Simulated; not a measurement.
# SiC: a trial structure relaxed

Where does SiC go from the start given, CrB type (Cmcm, No. 63)?

Method: DFT r2SCAN, scalar-relativistic, plane waves, PAW.

2 further runs of the same task are left out: 2 set aside as unsound or not needed.

## (1) The system as given

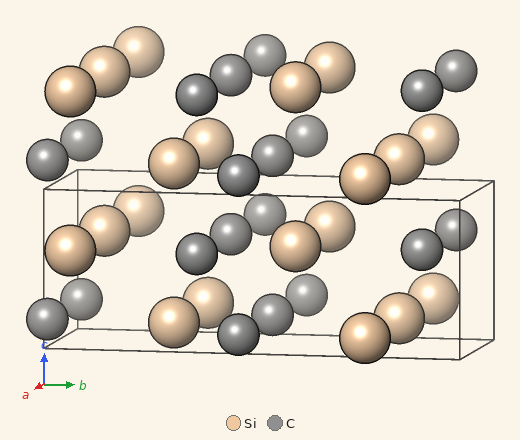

The starting structure, seen slightly off an axis (silicon light orange, carbon grey). 2×1×2 cells are drawn. The cell drawn here is the conventional one.

As a file:

```
Si C
1.0
     1.57462   -4.15465    0.00000
     1.57462    4.15465    0.00000
     0.00000    0.00000    3.12796
Si C
2 2
Cartesian
  1.5746 -2.9415 2.3460
  1.5746 2.9415 0.7820
  1.5746 -0.4155 2.3460
  1.5746 0.4155 0.7820
```

This is candidate A: CrB type (Cmcm, No. 63).

## (2) Quick check of gap, pressure and forces (candidate A)

Contents of input.yaml:

```yaml
crystal:
  lattice:
    - [1.5746186512, -4.1546525898, 0.0]
    - [1.5746186512, 4.1546525898, 0.0]
    - [0.0, 0.0, 3.127958672]
  atoms:
    - { symbol: Si, position: [0.854, 0.146, 0.75] }
    - { symbol: Si, position: [0.146, 0.854, 0.25] }
    - { symbol: C, position: [0.55, 0.45, 0.75] }
    - { symbol: C, position: [0.45, 0.55, 0.25] }
basis:
  ecutwfc: 500
kpoints:
  mp_grid: { grid: [6, 6, 6] }
hamiltonian:
  xc: r2scan
scf:
  occupations: { method: gaussian, width: 0.1 }
  lower_state_search: "off"
output:
  forces: true
  stress: true
  eigenvalues: true
```

Launch:

```sh
$ dft run input.yaml --threads 1 --pin off --max-ram 3072MiB --backend cpu --events-out ev --progress --plain --runs-dir out
```

Log, cut to the lines that bear on the results:

```text
Warning: RAYON_NUM_THREADS=1 ignored (pool sized by the plan → 1); use --threads N
[...]
Pseudopotentials: kind: paw
Pseudopotential: Si, paw, valence charge 4, recommended cutoff 500 eV (meta_gga), Si.paw
Pseudopotential: C, paw, valence charge 4, recommended cutoff 500 eV (meta_gga), C.paw
Functional definition: r2SCAN
[...]
Crystal: 4 atoms, lattice volume = 40.926 Å³
Basis set: ecut = 500 eV, 1021 PW (Γ), exchange–correlation on 144×144×96 points (64 copies of the dense FFT grid, shifted against one another)
Bands: 12, of which v1, the nominal top of the filled ones, is band 8 counted from 1 (7 counted from 0)
Symmetry: 8 space group operations
Space group: Cmcm (ITA 63), of the structure as read, at distance tolerance 3.4e-5 Å
[...]
SCF converged after 7 iterations
Free energy (F): -1772.460985 eV
[...]
E sigma→0 (E₀):  -1772.458451 eV
Entropy (-TS):   -0.005068 eV (-1.267 meV/atom)
Fermi energy:    11.663606 eV
[...]
--- Forces (eV/Å), atoms counted from 1 ---
  atom   1  Si     0.00000000     0.77893077     0.00000000
  atom   2  Si    -0.00000000    -0.77893077    -0.00000000
  atom   3  C     -0.00000000     0.47306548     0.00000000
  atom   4  C      0.00000000    -0.47306548    -0.00000000
[...]
--- Stress (GPa, compression-positive) ---
       -6.037042       0.000000      -0.000000
        0.000000      15.378180       0.000000
       -0.000000       0.000000      -9.167972
  P = ⅓ Tr σ = 0.0577 GPa (0.577 kbar)
--- Band table (eV; the first three rows and the last of 52) ---
  k-point 0: bands = ["-7.4452", "1.9199", "2.1955", "4.4325", "5.9905", "7.9448", "10.5876", "11.4052", "13.3319", "14.3099", "15.2050", "15.2596"]
[...]
```

Run time: 4.9 s. Hardware: 1 thread of Arm Neoverse V2, shared host; peak memory 0.45 GiB.

Read-out: pressure 0.1 GPa, largest force 0.78 eV/Å, gap on this mesh none (metal). With stress or forces this large, a rough relaxation on a coarse mesh goes ahead of the careful one.

(Part 1 of 3 ends here.)
